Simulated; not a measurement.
Input of the run:

```
crystal:
  lattice:
    - [3.599616, 0.0, 0.0]
    - [0.0, 3.599616, 0.0]
    - [0.0, 0.0, 8.305587]
  atoms:
    - { symbol: Zn, position: [0.0, 0.0, 0.0] }
    - { symbol: Bi, position: [0.5, 0.5, 0.7182] }
    - { symbol: Bi, position: [0.5, 0.5, 0.2818] }
    - { symbol: Cr, position: [0.0, 0.0, 0.5] }
    - { symbol: O, position: [0.5, 0.0, 0.842] }
    - { symbol: O, position: [0.0, 0.5, 0.842] }
    - { symbol: O, position: [0.5, 0.0, 0.158] }
    - { symbol: O, position: [0.0, 0.5, 0.158] }
  symmetry: { tolerance: 0.0003 }
kpoints:
  mp_grid: { grid: [9, 9, 4], shift: [0, 0, 0] }
  band_path:
    path:
      - [0.0, 0.0, 0.0]
      - [0.0, 0.5, 0.0]
      - [0.5, 0.5, 0.0]
      - [0.0, 0.0, 0.0]
      - [0.0, 0.0, 0.5]
      - [0.0, 0.5, 0.5]
      - [0.5, 0.5, 0.5]
      - [0.0, 0.0, 0.5]
      - [0.0, 0.5, 0.0]
      - [0.0, 0.5, 0.5]
      - [0.5, 0.5, 0.0]
    npoints: 6
magnetization:
  spin_polarized: false
scf:
  occupations: { method: fermi_dirac }
  lower_state_search: "off"
  max_iter: 200
hamiltonian:
  pseudopotentials: { kind: paw }
  xc: r2scan
  hubbard:
    projectors: all-electron-ortho-atomic
    sites: [{ species: Zn, l: d, u_eff: 9.89 }]
basis:
  ecutwfc: 500
  fft_grid_basis: typed
output:
  forces: true
  stress: true
  eigenvalues: true
  bader: true
  populations: true
  elf: true
  write_potential: true
  volumetric_format: npy
  dos:
    e_range: [-12, 8]
    de: 0.05
    projected: { site_lists: { Bi: [Bi], Cr: [Cr], O: [O], Zn: [Zn] } }
checkpoint:
  read: saved_state
```

Predict the main features of the band structure. The path is Γ–X–M–Γ–Z–R–A–Z–X–R–M.

A metal: bands cross the Fermi level along this path. The last band that the electron count would fill rises to 0.35 eV above the Fermi level at A, leaving holes there, and the next band dips to 0.38 eV below it between Γ and Z, holding electrons: an overlap of 0.73 eV. At M the nearest levels lie 0.61 eV below and 0.07 eV above the Fermi level.

The run has no spin polarisation, so a magnetic state may lie lower. The structure was built from a prototype or by substitution, so it need not be a known phase. The atoms aren't at rest in this cell (largest force 2.5 eV/Å), so the relaxed material can differ. The cell is at 14 GPa in this functional. Spin-orbit coupling is left out, which matters for Bi.

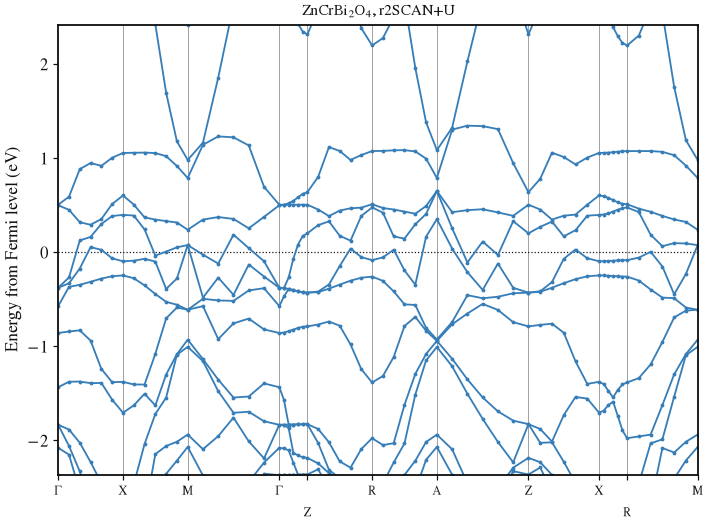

Band structure. Energies are counted from the Fermi level. The path runs straight from each named point to the next. The path has few k points, so lines between them are rough.

The picture comes from a calculation with the program.

The run behind this (8 atoms in its input) needed 2.6 min of wall time on one thread (processor not recorded). The program was a development build.
